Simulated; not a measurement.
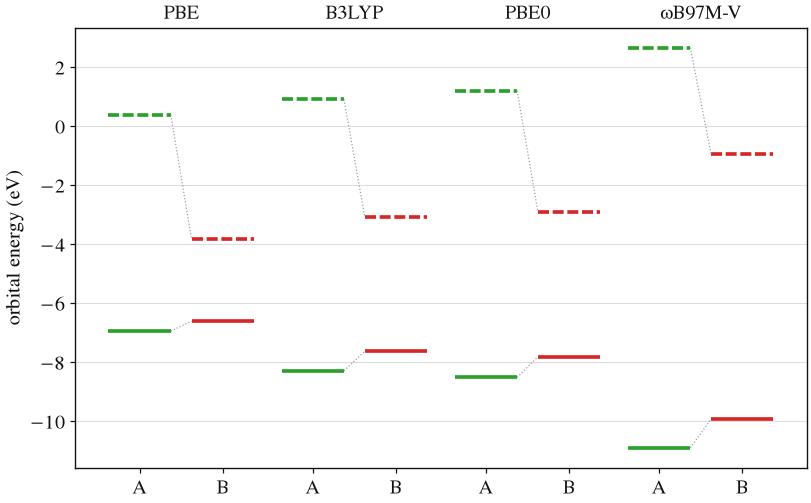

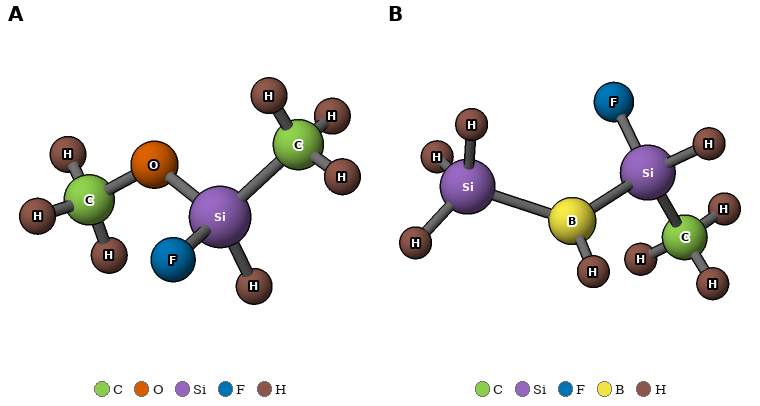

One change: A, C₂H₇FOSi (SMILES CO[Si@@H](C)F), becomes B, CH₈BFSi₂ (SMILES C[Si@@H](F)B[SiH3]). CH₃O (bound through O) on Si is replaced by BSiH₄ (bound through B). HOMO (solid) and LUMO (dashed) computed in def2-TZVPP at PBE0-D4/def2-TZVP geometries, both minima by their frequencies, gas phase. Empty levels above zero depend strongly on the basis.

Question: What does the change do to HOMO and LUMO?

Answer: PBE: the HOMO rises by 0.34 eV, the LUMO falls by 4.21 eV, and the separation goes from 7.32 to 2.77 eV. B3LYP: the HOMO rises by 0.66 eV, the LUMO falls by 3.98 eV, and the separation goes from 9.19 to 4.56 eV. PBE0: the HOMO rises by 0.70 eV, the LUMO falls by 4.11 eV, and the separation goes from 9.71 to 4.91 eV. ωB97M-V: the HOMO rises by 0.97 eV, the LUMO falls by 3.61 eV, and the separation goes from 13.56 to 8.98 eV.

Question: Do the functionals agree on the effect?

Answer: They agree on the direction for both levels; the HOMO shift lies between 0.34 and 0.97 eV and the LUMO shift between −4.21 and −3.61 eV, while the separations themselves differ by up to 6.2 eV between functionals.

Note: one conformer of each flexible molecule.
